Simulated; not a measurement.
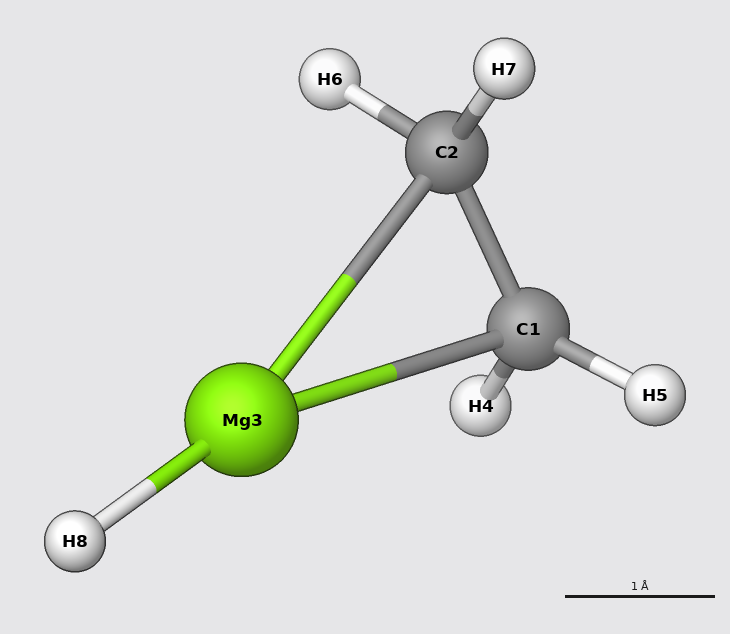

The atoms are numbered. State: charge +1, singlet. The computed structure is the end point of a PBE-D4/def2-SVP optimisation. No frequency run is at hand to confirm it as a minimum.

What are the angles C2–C1–Mg3, C2–C1–H4, Mg3–C1–H4, H4–C1–H5, C1–Mg3–C2, C1–Mg3–H8?

| angle | degrees |
| --- | --- |
| C2–C1–Mg3 | 74.6 |
| C2–C1–H4 | 121.5 |
| Mg3–C1–H4 | 100.4 |
| H4–C1–H5 | 116.8 |
| C1–Mg3–C2 | 30.9 |
| C1–Mg3–H8 | 164.5 |

Time and hardware: the calculation behind this (8 atoms in its input) needed 7.5 s of wall time on 2 threads of Arm Neoverse V2. The host was shared with other jobs. The program was a development build.
